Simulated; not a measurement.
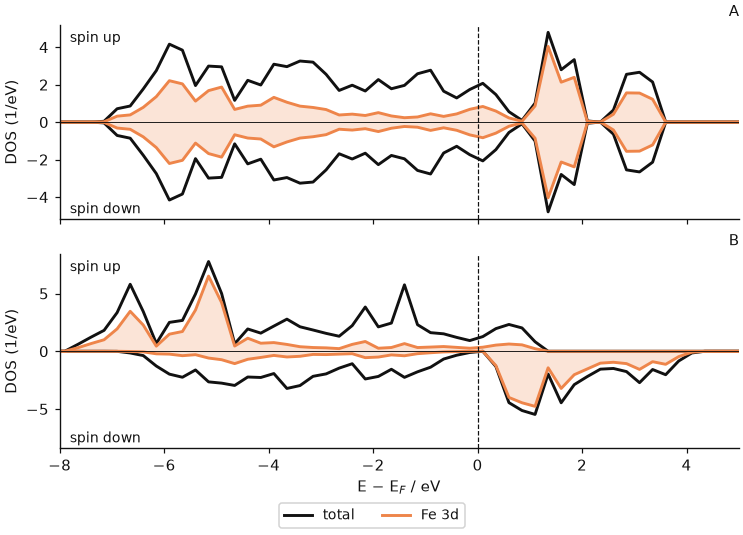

Spin-resolved densities of states of FeO₂, space group P4_2/mnm (No. 136), 6 atoms in the cell, a structure borrowed from another compound, in two magnetic states on the same cell (spin down negative; each from its own Fermi level). Computed with an electronic-structure code: DFT with r2SCAN, PAW plane waves, spin-polarised, 5×5×8 k mesh, Fermi-Dirac smearing of 0.025 eV.

Q: Which panel is which state: ferromagnetic and antiferromagnetic?

A: A is antiferromagnetic (net moment 0.0 μB, local moments 7.5 μB in all, metal); B is ferromagnetic (net moment 8.0 μB, local moments 8.1 μB in all, half-metal). Unequal spin channels mark a net moment; equal ones mean that moments cancel or are absent.

Q: Which of these states is lowest in energy?

A: The ferromagnetic one; the antiferromagnetic state lies 20 meV an atom higher. Other orders weren't compared here.

The structure was built from a prototype or by substitution, so it need not be a known phase.

Timing: of two timed runs behind this (inputs of 6 atoms), the shorter needed 56 s of wall time and the longer 60 s, on one thread (processor not recorded). The program was a development build.
